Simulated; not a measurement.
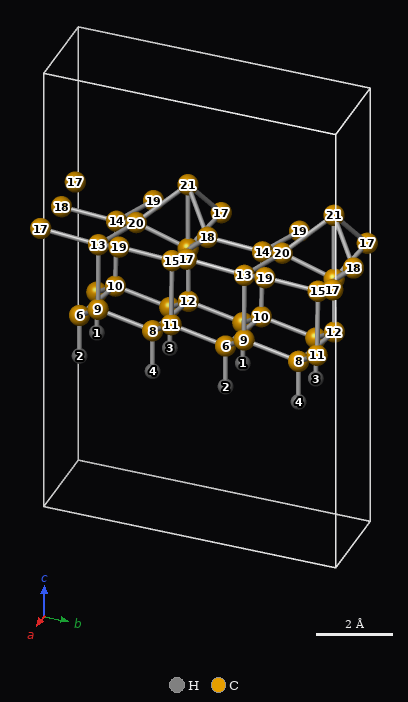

The starting structure (ball-and-stick view of the 1 × 2 repeat of the cell, with the vacuum cut short, seen slightly off an axis; atoms are numbered from 1 in the order of the input). An atom can appear more than once, as a periodic image.

## Run report: C₁₇H₄, molecular dynamics (part 1 of 2)

C₁₇H₄ (slab, 21 atoms in the cell), computed with DFT LDA, scalar-relativistic, plane waves, PAW, PAW set soft_1, spin-polarised.

The input holds or restrains some coordinates. It belongs to a series of runs on one base structure; here: dynamics from the last frame of the run before. Figures and captions count atoms from 1; the log counts them from 0 in places.

### The program's output
```
Warning: md: disabling space-group detection — thermal motion breaks the input geometry's symmetry, so no spatial operation reduces the k-mesh or symmetrises the density; time reversal is kept, so that k and −k are solved as one point where they differ and the mesh holds both, and exact exchange and, on two spinor components, a DFT+U term hold to it where the run has them: on two components no moment then forms, and a state that bears one, which a typed moment (crystal.atoms[].spin; refused beside efield: under a hybrid functional) reaches, can lie lower, under hf by electronvolts; crystal.symmetry.detect: false (a key that needs symmetry detection or time reversal refuses this as the deck is read) with time_reversal: false beside it drops time reversal too
Warning: [file] the record states the generating functional pbe (its physics header spells it `PBE`), which answers neither for hamiltonian.xc's functional nor for the lda family's — results may be inconsistent (PPs are generated against a specific XC)
Warning: [file] the record states the generating functional pbe (its physics header spells it `PBE`), which answers neither for hamiltonian.xc's functional nor for the lda family's — results may be inconsistent (PPs are generated against a specific XC)
Engine: dft, aarch64-unknown-linux-gnu
Pseudopotentials: kind: paw
Pseudopotential: H, paw, valence charge 1, recommended cutoff 420 eV (normal), [file]
Pseudopotential: C, paw, valence charge 4, recommended cutoff 420 eV (normal), [file]
Functional definition: SPW92
  exchange = slater_x
  correlation = pw_c
Crystal: 21 atoms, lattice volume = 368.129 Å³
Basis set: ecut = 420 eV, 7249 PW (Γ)
Bands: 58, of which v1, the nominal top of the filled ones, is band 36 counted from 1 (35 counted from 0)
Symmetry: 1 space group operations
k-points: 4
Non-local potential: H, projectors of the file, l = 0: 2, l = 1: 1
Non-local potential: C, projectors of the file, l = 0: 2, l = 1: 2, l = 2: 1
PAW form: soft (Blöchl's): semilocal exchange-correlation on the pseudo side does not see the compensation charge
PAW frozen core: C, regenerated for the run's functional, and the local potential with it (the file was generated under x = pbe(κ = 0.804, μ = 0.2195149727645171), c = pbe(β = 0.06672455060314922))
PAW one-centre angular grid: H, 110 points (default); XC on 64 Gauss nodes
PAW one-centre angular grid: C, 110 points (default); XC on 64 Gauss nodes
Initial density: superposition of atomic densities (neutral atoms: chi_scale 0, normalization atom)
Starting moments: Σ|m| = 1 μB on 1 of 21 sites
Initial wavefunctions: pseudopotential atomic-orbital guess
Functional: x = slater, c = lda
SCF iter   1: F=—  HF=-4191.424324 eV  |F-HF|=—  |Δ(HF+E_count)|=         —  Δρ=4.06e-2 (↑4.06e-2 ↓4.02e-2)  dr2=2.54e1  dr2_m=1.69e-1  M=0.048 μB ∫|m|=0.538 μB  β_m=0.30  ethr=3.10e-3  ⟨swp⟩=10.0  Hψ=2624  notcnv=0  defer=50
preconditioner: auto → Resta (q_TF=auto, 2.079 Å⁻¹)  ε∞=2.1  [insulator: Δε(μ)=0.296 eV  Ē_g=16.004 eV  σ=0.050 eV  W_gap=0.90  n_scr=52 (ndim 8)  ℏωp=16.4 eV  f_vac=0.568  D(μ)=1.13/eV (n_scr^D=2)  ε∞_Penn≈2.1  vacuum switching on, ρ_ref=1.9e-2 e/Å³]
spin=Collinear: Resta preconditioning applied to the charge; magnetization (m = ρ↑ − ρ↓) channel mixes plain (no charge-response kernel on spin).
SCF iter   2: F=—  HF=-4186.816663 eV  |F-HF|=—  |Δ(HF+E_count)|=    4.61e0  Δρ=3.18e-2 (↑2.81e-2 ↓3.18e-2)  dr2=1.43e1  dr2_m=1.18e-1  M=0.001 μB ∫|m|=0.359 μB  β_m=0.30  ethr=3.10e-3  ⟨swp⟩=3.0  Hψ=924  notcnv=0  defer=119
SCF iter   3: F=—  HF=-4184.954502 eV  |F-HF|=—  |Δ(HF+E_count)|=    1.86e0  Δρ=2.38e-2 (↑2.38e-2 ↓2.09e-2)  dr2=9.58e0  dr2_m=7.36e-2  M=0.001 μB ∫|m|=0.269 μB  β_m=0.30  ethr=3.10e-3  ⟨swp⟩=4.2  Hψ=942  notcnv=0  defer=111
SCF iter   4: F=—  HF=-4183.187437 eV  |F-HF|=—  |Δ(HF+E_count)|=    1.77e0  Δρ=6.34e-3 (↑6.18e-3 ↓6.34e-3)  dr2=3.56e-1  dr2_m=2.87e-2  M=0.255 μB ∫|m|=0.527 μB  β_m=0.30  ethr=3.10e-3  ⟨swp⟩=4.4  Hψ=930  notcnv=0  defer=121
SCF iter   5: F=—  HF=-4183.124942 eV  |F-HF|=—  |Δ(HF+E_count)|=   6.25e-2  Δρ=4.45e-3 (↑4.45e-3 ↓3.05e-3)  dr2=1.23e-1  dr2_m=2.15e-2  M=0.258 μB ∫|m|=0.617 μB  β_m=0.30  ethr=4.94e-4  ⟨swp⟩=3.2  Hψ=737  notcnv=0  defer=121
SCF iter   6: F=—  HF=-4183.124378 eV  |F-HF|=—  |Δ(HF+E_count)|=   5.64e-4  Δρ=3.01e-3 (↑2.16e-3 ↓3.01e-3)  dr2=2.17e-2  dr2_m=1.76e-2  M=0.204 μB ∫|m|=0.689 μB  β_m=0.30  ethr=1.71e-4  ⟨swp⟩=2.2  Hψ=470  notcnv=0  defer=121
SCF iter   7: F=—  HF=-4183.132425 eV  |F-HF|=—  |Δ(HF+E_count)|=   8.05e-3  Δρ=2.58e-3 (↑2.58e-3 ↓1.98e-3)  dr2=8.59e-3  dr2_m=1.64e-2  M=0.198 μB ∫|m|=0.778 μB  β_m=1.00  ethr=3.01e-5  ⟨swp⟩=2.5  Hψ=556  notcnv=0  defer=121
SCF iter   8: F=—  HF=-4183.156490 eV  |F-HF|=—  |Δ(HF+E_count)|=   2.41e-2  Δρ=2.26e-3 (↑2.01e-3 ↓2.26e-3)  dr2=1.15e-3  dr2_m=1.52e-2  M=0.096 μB ∫|m|=1.038 μB  β_m=1.00  ethr=1.19e-5  ⟨swp⟩=2.4  Hψ=649  notcnv=0  defer=121
SCF iter   9: F=—  HF=-4183.180150 eV  |F-HF|=—  |Δ(HF+E_count)|=   2.37e-2  Δρ=2.21e-3 (↑2.21e-3 ↓1.68e-3)  dr2=3.37e-3  dr2_m=1.25e-2  M=0.026 μB ∫|m|=1.285 μB  β_m=1.00  ethr=1.60e-6  ⟨swp⟩=3.2  Hψ=827  notcnv=0  defer=121
SCF iter  10: F=—  HF=-4183.196549 eV  |F-HF|=—  |Δ(HF+E_count)|=   1.64e-2  Δρ=1.47e-3 (↑1.47e-3 ↓8.90e-4)  dr2=3.47e-3  dr2_m=4.56e-3  M=0.003 μB ∫|m|=1.434 μB  β_m=1.00  ethr=1.60e-6  ⟨swp⟩=3.0  Hψ=778  notcnv=0  defer=121
SCF iter  11: F=—  HF=-4183.203293 eV  |F-HF|=—  |Δ(HF+E_count)|=   6.74e-3  Δρ=6.50e-4 (↑6.50e-4 ↓4.87e-4)  dr2=1.49e-3  dr2_m=9.43e-4  M=-0.000 μB ∫|m|=1.499 μB  β_m=1.00  ethr=1.60e-6  ⟨swp⟩=2.6  Hψ=775  notcnv=0  defer=121
SCF iter  12: F=—  HF=-4183.207546 eV  |F-HF|=—  |Δ(HF+E_count)|=   4.25e-3  Δρ=8.77e-4 (↑8.77e-4 ↓3.36e-4)  dr2=7.61e-3  dr2_m=6.22e-4  M=-0.001 μB ∫|m|=1.547 μB  β_m=0.30  ethr=1.60e-6  ⟨swp⟩=3.1  Hψ=770  notcnv=0  defer=121
Mixer restart at iter 12: flushing history
spin-set hold released at iteration 12 (site moments contracting): the magnetisation degrees of freedom join the quasi-Newton model from the next iteration; the mixer history was flushed
SCF iter  13: F=—  HF=-4183.207912 eV  |F-HF|=—  |Δ(HF+E_count)|=   3.66e-4  Δρ=3.36e-4 (↑3.36e-4 ↓3.21e-4)  dr2=5.34e-4  dr2_m=2.31e-4  M=-0.001 μB ∫|m|=1.544 μB  β_m=0.38  ethr=1.60e-6  ⟨swp⟩=2.5  Hψ=615  notcnv=0  defer=121
SCF iter  14: F=—  HF=-4183.209060 eV  |F-HF|=—  |Δ(HF+E_count)|=   1.15e-3  Δρ=2.72e-4 (↑2.72e-4 ↓1.93e-4)  dr2=2.28e-4  dr2_m=1.39e-4  M=-0.001 μB ∫|m|=1.552 μB  β_m=0.52  ethr=7.42e-7  ⟨swp⟩=2.5  Hψ=560  notcnv=0  defer=121
SCF iter  15: F=—  HF=-4183.209629 eV  |F-HF|=—  |Δ(HF+E_count)|=   5.68e-4  Δρ=1.14e-4 (↑7.46e-5 ↓1.14e-4)  dr2=8.63e-5  dr2_m=2.41e-5  M=-0.001 μB ∫|m|=1.563 μB  β_m=0.49  ethr=3.16e-7  ⟨swp⟩=2.5  Hψ=600  notcnv=0  defer=121
SCF iter  16: F=—  HF=-4183.209538 eV  |F-HF|=—  |Δ(HF+E_count)|=   9.01e-5  Δρ=7.50e-5 (↑7.50e-5 ↓4.39e-5)  dr2=1.55e-5  dr2_m=1.12e-5  M=-0.001 μB ∫|m|=1.565 μB  β_m=0.56  ethr=1.20e-7  ⟨swp⟩=2.5  Hψ=583  notcnv=0  defer=121
SCF iter  17: F=—  HF=-4183.209547 eV  |F-HF|=—  |Δ(HF+E_count)|=   8.45e-6  Δρ=3.36e-5 (↑3.22e-5 ↓3.36e-5)  dr2=3.42e-6  dr2_m=3.52e-6  M=-0.001 μB ∫|m|=1.567 μB  β_m=0.65  ethr=2.15e-8  ⟨swp⟩=2.1  Hψ=597  notcnv=0  defer=121
SCF iter  18: F=—  HF=-4183.209551 eV  |F-HF|=—  |Δ(HF+E_count)|=   4.06e-6  Δρ=8.16e-6 (↑8.16e-6 ↓6.45e-6)  dr2=2.50e-7  dr2_m=1.37e-7  M=-0.001 μB ∫|m|=1.569 μB  β_m=0.64  ethr=4.75e-9  ⟨swp⟩=2.6  Hψ=642  notcnv=0  defer=121
iter 19 did not close the SCF: its close was put off for the exchange–correlation potential of the local minority spin (scf_convergence_deferred on its scf_iter line)
SCF iter  19: F=-4183.209551 eV  HF=-4183.209551 eV  |F-HF|=1.09e-8  |Δ(HF+E_count)|=   1.56e-7  Δρ=2.26e-6 (↑2.26e-6 ↓1.37e-6)  dr2=2.40e-8  dr2_m=7.04e-9  M=-0.001 μB ∫|m|=1.569 μB  β_m=0.63  ethr=1.39e-10  ⟨swp⟩=5.0  Hψ=1487  notcnv=0
iter 20 did not close the SCF: its close was put off for a magnetic moment that had not settled (scf_convergence_deferred on its scf_iter line)
SCF iter  20: F=-4183.209550 eV  HF=-4183.209550 eV  |F-HF|=2.31e-10  |Δ(HF+E_count)|=   8.71e-7  Δρ=8.36e-7 (↑6.43e-7 ↓8.36e-7)  dr2=2.19e-9  dr2_m=1.27e-9  M=-0.001 μB ∫|m|=1.569 μB  β_m=0.69  ethr=3.33e-11  ⟨swp⟩=1.9  Hψ=1228  notcnv=0
SCF iter  21: F=-4183.209550 eV  HF=-4183.209550 eV  |F-HF|=8.09e-11  |Δ(HF+E_count)|=  9.36e-10  Δρ=3.22e-7 (↑3.22e-7 ↓2.26e-7)  dr2=3.34e-10  dr2_m=1.96e-10  M=-0.001 μB ∫|m|=1.569 μB  ethr=3.04e-12  ⟨swp⟩=1.0  Hψ=1120  notcnv=0
SCF 1 converged in 21 iterations: F = -4183.209550 eV  dr2 = 3.34e-10
  greatest PAW one-centre occupation: 0.697 electrons in one spin orbital (limit 2), on the C atom at site 20 (counted from 0), in its partial waves of l = 0
md step     0: t =     0.00 fs  T =  1000.0 K  F+E_penalty+E_count = -4183.20955023 eV  E_kin = 1.163340 eV  (21 SCF iters)
Initial density: handed on by an earlier stage of this run
Starting moments: Σ|m| = 1 μB on 1 of 21 sites; this step starts from the density that it was given
Initial wavefunctions: those handed on with the density
iter 1 solved again at ethr=3.91e-6 eV; its pass at ethr=3.10e-3 eV (dr2=2.81e-3 eV) is discarded
[...]
preconditioner: auto → Resta (q_TF=auto, 2.079 Å⁻¹)  ε∞=2.2  [insulator: Δε(μ)=0.348 eV  Ē_g=14.704 eV  σ=0.050 eV  W_gap=0.94  n_scr=52 (ndim 8)  ℏωp=16.4 eV  f_vac=0.593  D(μ)=0.37/eV (n_scr^D=2)  ε∞_Penn≈2.2  vacuum switching on, ρ_ref=1.6e-2 e/Å³]
spin=Collinear: Resta preconditioning applied to the charge; magnetization (m = ρ↑ − ρ↓) channel mixes plain (no charge-response kernel on spin).
  greatest PAW one-centre occupation: 0.696 electrons in one spin orbital (limit 2), on the C atom at site 20 (counted from 0), in its partial waves of l = 0
md step     1: t =     0.50 fs  T =  1024.7 K  F+E_penalty+E_count = -4183.19464180 eV  E_kin = 1.192111 eV  (9 SCF iters)
[... from here on the SCF iterations and repeated set-up lines of each step are left out, up to the last step ...]
md step     2: t =     1.00 fs  T =  1043.6 K  F+E_penalty+E_count = -4183.17548204 eV  E_kin = 1.214106 eV  (9 SCF iters)
md step     3: t =     1.50 fs  T =  1027.5 K  F+E_penalty+E_count = -4183.15396848 eV  E_kin = 1.195308 eV  (9 SCF iters)
md step     4: t =     2.00 fs  T =   993.6 K  F+E_penalty+E_count = -4183.13050082 eV  E_kin = 1.155915 eV  (9 SCF iters)
md step     5: t =     2.50 fs  T =   970.3 K  F+E_penalty+E_count = -4183.10517227 eV  E_kin = 1.128793 eV  (9 SCF iters)
md step     6: t =     3.00 fs  T =   918.8 K  F+E_penalty+E_count = -4183.07685154 eV  E_kin = 1.068871 eV  (10 SCF iters)
md step     7: t =     3.50 fs  T =   911.0 K  F+E_penalty+E_count = -4183.04524232 eV  E_kin = 1.059773 eV  (10 SCF iters)
md step     8: t =     4.00 fs  T =   937.6 K  F+E_penalty+E_count = -4183.01082901 eV  E_kin = 1.090739 eV  (10 SCF iters)
md step     9: t =     4.50 fs  T =   915.2 K  F+E_penalty+E_count = -4182.97433793 eV  E_kin = 1.064734 eV  (10 SCF iters)
md step    10: t =     5.00 fs  T =   849.6 K  F+E_penalty+E_count = -4182.93543866 eV  E_kin = 0.988334 eV  (10 SCF iters)
md step    11: t =     5.50 fs  T =   805.2 K  F+E_penalty+E_count = -4182.89407917 eV  E_kin = 0.936767 eV  (10 SCF iters)
md step    12: t =     6.00 fs  T =   790.0 K  F+E_penalty+E_count = -4182.85108296 eV  E_kin = 0.919025 eV  (10 SCF iters)
md step    13: t =     6.50 fs  T =   724.6 K  F+E_penalty+E_count = -4182.80838098 eV  E_kin = 0.842964 eV  (10 SCF iters)
md step    14: t =     7.00 fs  T =   699.4 K  F+E_penalty+E_count = -4182.76626907 eV  E_kin = 0.813630 eV  (11 SCF iters)
md step    15: t =     7.50 fs  T =   657.6 K  F+E_penalty+E_count = -4182.72373459 eV  E_kin = 0.765006 eV  (11 SCF iters)
md step    16: t =     8.00 fs  T =   629.8 K  F+E_penalty+E_count = -4182.68442408 eV  E_kin = 0.732710 eV  (11 SCF iters)
md step    17: t =     8.50 fs  T =   621.2 K  F+E_penalty+E_count = -4182.64847579 eV  E_kin = 0.722644 eV  (11 SCF iters)
md step    18: t =     9.00 fs  T =   622.3 K  F+E_penalty+E_count = -4182.61488277 eV  E_kin = 0.723965 eV  (11 SCF iters)
md step    19: t =     9.50 fs  T =   588.8 K  F+E_penalty+E_count = -4182.58532356 eV  E_kin = 0.684945 eV  (11 SCF iters)
md step    20: t =    10.00 fs  T =   574.0 K  F+E_penalty+E_count = -4182.56153666 eV  E_kin = 0.667749 eV  (12 SCF iters)
md step    21: t =    10.50 fs  T =   596.5 K  F+E_penalty+E_count = -4182.54198025 eV  E_kin = 0.693978 eV  (11 SCF iters)
md step    22: t =    11.00 fs  T =   583.6 K  F+E_penalty+E_count = -4182.52556780 eV  E_kin = 0.678979 eV  (12 SCF iters)
md step    23: t =    11.50 fs  T =   619.5 K  F+E_penalty+E_count = -4182.51408712 eV  E_kin = 0.720713 eV  (12 SCF iters)
md step    24: t =    12.00 fs  T =   609.1 K  F+E_penalty+E_count = -4182.50928426 eV  E_kin = 0.708562 eV  (12 SCF iters)
md step    25: t =    12.50 fs  T =   616.4 K  F+E_penalty+E_count = -4182.51071950 eV  E_kin = 0.717038 eV  (12 SCF iters)
md step    26: t =    13.00 fs  T =   613.1 K  F+E_penalty+E_count = -4182.51747090 eV  E_kin = 0.713210 eV  (12 SCF iters)
md step    27: t =    13.50 fs  T =   626.3 K  F+E_penalty+E_count = -4182.53008922 eV  E_kin = 0.728616 eV  (12 SCF iters)
md step    28: t =    14.00 fs  T =   667.8 K  F+E_penalty+E_count = -4182.54604442 eV  E_kin = 0.776867 eV  (12 SCF iters)
md step    29: t =    14.50 fs  T =   646.8 K  F+E_penalty+E_count = -4182.56305264 eV  E_kin = 0.752408 eV  (11 SCF iters)
md step    30: t =    15.00 fs  T =   652.0 K  F+E_penalty+E_count = -4182.58063522 eV  E_kin = 0.758467 eV  (11 SCF iters)
md step    31: t =    15.50 fs  T =   652.0 K  F+E_penalty+E_count = -4182.59950454 eV  E_kin = 0.758479 eV  (12 SCF iters)
md step    32: t =    16.00 fs  T =   677.9 K  F+E_penalty+E_count = -4182.62092803 eV  E_kin = 0.788623 eV  (11 SCF iters)
md step    33: t =    16.50 fs  T =   714.8 K  F+E_penalty+E_count = -4182.64455758 eV  E_kin = 0.831513 eV  (11 SCF iters)
md step    34: t =    17.00 fs  T =   744.6 K  F+E_penalty+E_count = -4182.66636194 eV  E_kin = 0.866183 eV  (12 SCF iters)
md step    35: t =    17.50 fs  T =   772.1 K  F+E_penalty+E_count = -4182.68452177 eV  E_kin = 0.898209 eV  (12 SCF iters)
md step    36: t =    18.00 fs  T =   778.3 K  F+E_penalty+E_count = -4182.70104704 eV  E_kin = 0.905401 eV  (12 SCF iters)
md step    37: t =    18.50 fs  T =   782.9 K  F+E_penalty+E_count = -4182.71713227 eV  E_kin = 0.910796 eV  (12 SCF iters)
md step    38: t =    19.00 fs  T =   810.9 K  F+E_penalty+E_count = -4182.73314698 eV  E_kin = 0.943311 eV  (12 SCF iters)
md step    39: t =    19.50 fs  T =   802.2 K  F+E_penalty+E_count = -4182.74861215 eV  E_kin = 0.933208 eV  (12 SCF iters)
md step    40: t =    20.00 fs  T =   799.5 K  F+E_penalty+E_count = -4182.76228555 eV  E_kin = 0.930141 eV  (12 SCF iters)
md step    41: t =    20.50 fs  T =   835.9 K  F+E_penalty+E_count = -4182.77341021 eV  E_kin = 0.972481 eV  (13 SCF iters)
md step    42: t =    21.00 fs  T =   864.6 K  F+E_penalty+E_count = -4182.78213842 eV  E_kin = 1.005804 eV  (13 SCF iters)
md step    43: t =    21.50 fs  T =   875.1 K  F+E_penalty+E_count = -4182.78779591 eV  E_kin = 1.018056 eV  (13 SCF iters)
md step    44: t =    22.00 fs  T =   831.6 K  F+E_penalty+E_count = -4182.78947525 eV  E_kin = 0.967455 eV  (13 SCF iters)
md step    45: t =    22.50 fs  T =   835.0 K  F+E_penalty+E_count = -4182.78714406 eV  E_kin = 0.971377 eV  (13 SCF iters)
md step    46: t =    23.00 fs  T =   846.6 K  F+E_penalty+E_count = -4182.78288879 eV  E_kin = 0.984933 eV  (13 SCF iters)
md step    47: t =    23.50 fs  T =   839.3 K  F+E_penalty+E_count = -4182.77814828 eV  E_kin = 0.976408 eV  (13 SCF iters)
md step    48: t =    24.00 fs  T =   801.8 K  F+E_penalty+E_count = -4182.77055588 eV  E_kin = 0.932824 eV  (13 SCF iters)
md step    49: t =    24.50 fs  T =   819.8 K  F+E_penalty+E_count = -4182.75962607 eV  E_kin = 0.953664 eV  (12 SCF iters)
md step    50: t =    25.00 fs  T =   815.9 K  F+E_penalty+E_count = -4182.74810064 eV  E_kin = 0.949209 eV  (12 SCF iters)
md step    51: t =    25.50 fs  T =   816.8 K  F+E_penalty+E_count = -4182.73638180 eV  E_kin = 0.950193 eV  (12 SCF iters)
md step    52: t =    26.00 fs  T =   814.8 K  F+E_penalty+E_count = -4182.72479004 eV  E_kin = 0.947881 eV  (13 SCF iters)
md step    53: t =    26.50 fs  T =   792.6 K  F+E_penalty+E_count = -4182.71543215 eV  E_kin = 0.922085 eV  (13 SCF iters)
md step    54: t =    27.00 fs  T =   752.5 K  F+E_penalty+E_count = -4182.70767354 eV  E_kin = 0.875425 eV  (13 SCF iters)
md step    55: t =    27.50 fs  T =   753.9 K  F+E_penalty+E_count = -4182.70286802 eV  E_kin = 0.877031 eV  (13 SCF iters)
md step    56: t =    28.00 fs  T =   724.9 K  F+E_penalty+E_count = -4182.70420472 eV  E_kin = 0.843359 eV  (13 SCF iters)
md step    57: t =    28.50 fs  T =   732.5 K  F+E_penalty+E_count = -4182.70944825 eV  E_kin = 0.852155 eV  (13 SCF iters)
md step    58: t =    29.00 fs  T =   719.2 K  F+E_penalty+E_count = -4182.71592672 eV  E_kin = 0.836704 eV  (13 SCF iters)
md step    59: t =    29.50 fs  T =   685.4 K  F+E_penalty+E_count = -4182.72515158 eV  E_kin = 0.797393 eV  (12 SCF iters)
md step    60: t =    30.00 fs  T =   723.6 K  F+E_penalty+E_count = -4182.73948424 eV  E_kin = 0.841751 eV  (12 SCF iters)
md step    61: t =    30.50 fs  T =   714.6 K  F+E_penalty+E_count = -4182.75888007 eV  E_kin = 0.831356 eV  (12 SCF iters)
```

The LDA dynamics run behind this (21 atoms in its input) took 31 min of wall time on one thread of Arm Neoverse V1, with a peak memory of 0.64 GiB. The command was `dft run input.yaml --threads 1 --pin off --max-ram 3072MiB --backend cpu --events-out ev --progress --plain --runs-dir out`. The host was shared with other jobs. The program was a development build.
